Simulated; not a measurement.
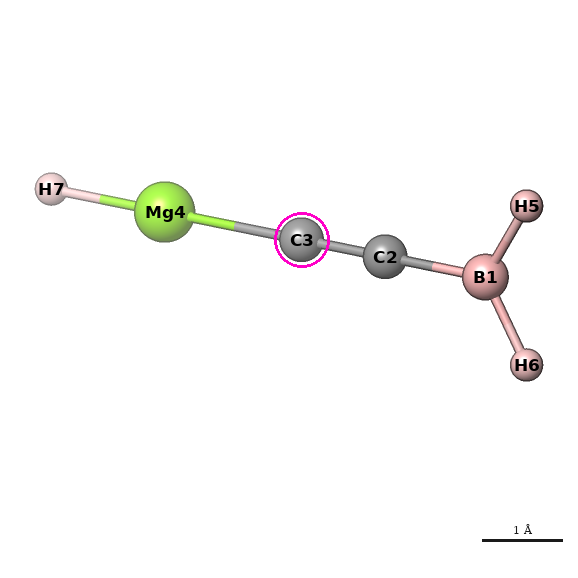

Orthographic view. Atoms fade into the background with distance from the viewer. The computed structure is the end point of a PBE-D4/def2-SVP optimisation. No frequency run is at hand to confirm it as a minimum.

Question: Name the neighbours of the circled atom.

Answer: The circled atom is C3; it is bonded to C2, Mg4.

Question: What is the shortest path along bonds from the circled atom to H5?

Answer: C3–C2–B1–H5, 3 bonds; through space the two are 3.53 Å apart.

Question: Which atom is farthest from the viewer?

Answer: H7, 2.3 Å behind the mean position.

Question: Which atom is nearest the viewer?

Answer: H5, 1.7 Å in front of the mean position.

The run behind this (7 atoms in its input) took 14 s on 2 threads of Intel Xeon at 2.5 GHz. The host was shared, so the time is rough. The program was a development build.
